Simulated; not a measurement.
# C₂H₆OS₂: what the fields show

Input

```
crystal:
  periodic: [false, false, false]
  atoms:
    - {symbol: C, position_ang: [-1.175712, 0.708987, -0.731895]}
    - {symbol: O, position_ang: [-0.435387, -0.487261, -0.693750]}
    - {symbol: C, position_ang: [0.921397, -0.302364, -0.495252]}
    - {symbol: S, position_ang: [1.396561, 0.288847, 1.162172]}
    - {symbol: S, position_ang: [1.035814, -1.349068, 2.321594]}
    - {symbol: H, position_ang: [-0.822596, 1.365498, -1.538187]}
    - {symbol: H, position_ang: [-1.109433, 1.251000, 0.218017]}
    - {symbol: H, position_ang: [-2.213123, 0.436501, -0.920908]}
    - {symbol: H, position_ang: [1.338988, 0.456572, -1.174979]}
    - {symbol: H, position_ang: [1.409284, -1.261410, -0.665274]}
    - {symbol: H, position_ang: [-0.280394, -1.164303, 2.538962]}
basis:
  gaussian: {orbitals: def2-TZVPP}
hamiltonian: {xc: pbe0, dispersion: d4}
output: {orbitals: {seedname: orbitals}}
```

Launched as:

```sh
dft run in.yaml --threads 4 --pin off --events-out ev --progress --plain --max-ram 10444MiB
```

Geometry: PBE0-D4/def2-TZVP.

Computed with RKS PBE0-D4/def2-TZVPP.

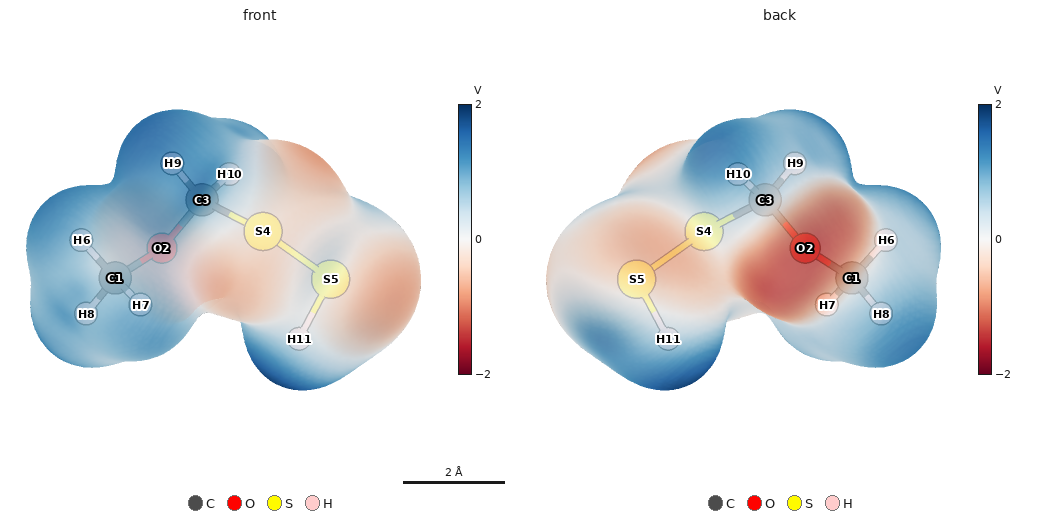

Figure 1. The molecular electrostatic potential painted on the density surface at 0.004 e/bohr³, seen from the front and from behind; the colour scale runs from red (negative) to blue (positive).

> Describe the electrostatic potential map.

The most negative region (about −1.3 V) lies over O2, the most positive (about +1.8 V) over H11. O2 is a likely acceptor of a hydrogen bond.

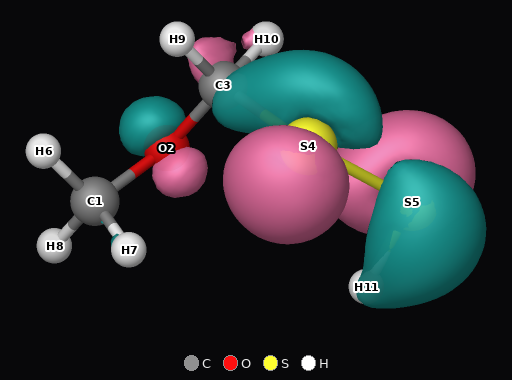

Figure 2. The HOMO at ±0.15 Å⁻³ᐟ² (teal and pink are the two phases), seen at a tilt.

> What is the character of this orbital?

It lies mainly on S5 (about 45 %), S4 (about 35 %) and C3 (about 5 %); π-antibonding (π*) across S5–S4. Its energy is −7.07 eV.

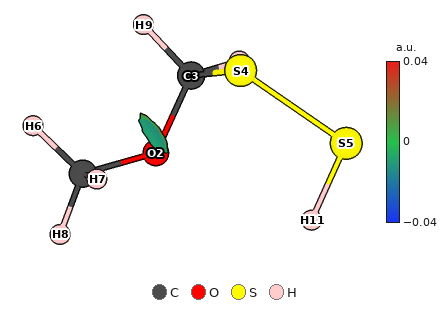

Figure 3. Non-covalent interaction (NCI) plot: the surface where the reduced density gradient is 0.5, for densities under 0.05 a.u., coloured by sign(λ₂)ρ; seen at a tilt.

> What holds or crowds the atoms apart from the covalent bonds?

Near H7, C1 and S4: mostly steric crowding (olive to red).

Run time: the PBE0-D4/def2-TZVPP single point behind this (11 atoms in its input) took 1.9 s of wall time on 4 threads of Intel Xeon 6975P-C. The host was shared with other jobs. The program was a development build.
